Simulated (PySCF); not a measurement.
Input

```
{"job": {"kind": "nmr", "xc": "PBE0", "basis": "pcSseg-1"}, "charge": 0, "multiplicity": 1}
B      2.111164     0.437901     0.318456
C      1.081879    -0.254954    -0.663727
C     -0.302458    -0.247241    -0.190951
C     -1.140583    -1.126326     0.439993
C     -2.248095    -0.145383     0.503124
O     -3.368302    -0.116979     0.912373
C     -1.305968     0.828164    -0.198571
S     -1.329924     2.345713    -0.741615
H      3.242327     0.395376     0.037745
H      1.751914     0.977616     1.287884
H      1.140298     0.323040    -1.593086
H      1.405463    -1.271959    -0.895971
H     -1.042102    -2.144480     0.766619
```

Run with:

```sh
OMP_NUM_THREADS=1 python probes_run.py task.json out
```

Geometry: GFN2-xTB.

Method: PBE0/pcSseg-1, SCF density, gas phase, non-relativistic in PySCF 2.14.0.

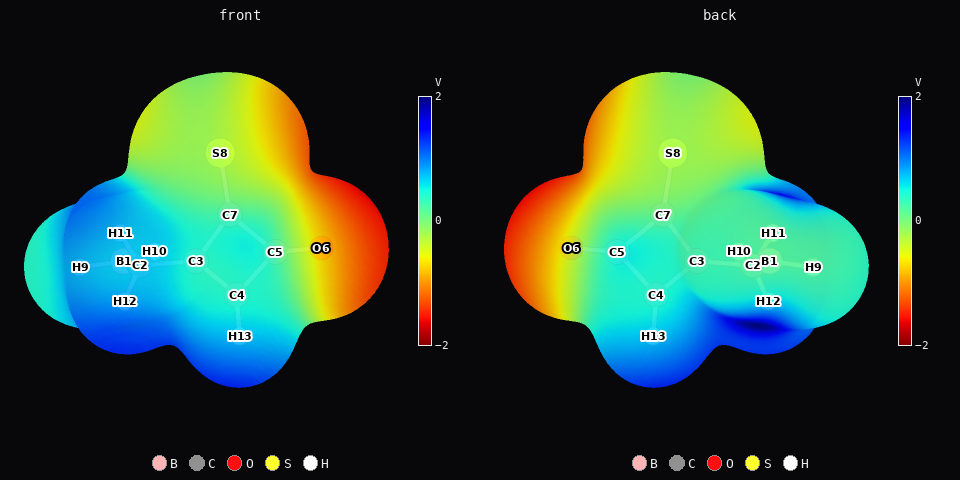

C5H5BOS. The electrostatic potential painted on the density surface at 0.001 e/bohr³, seen from the front and from behind; red is negative and blue positive.

**Where is the surface potential most negative and most positive?**

The most negative region (about −1.6 V) lies over O6, the most positive (about +1.8 V) over B1. O6 is a likely acceptor of a hydrogen bond.

The PBE0/pcSseg-1 NMR shielding run behind this (13 atoms in its input) took 34 s of wall time on one thread of Arm Neoverse V1, with a peak memory of 0.75 GiB. The host was shared with other jobs.
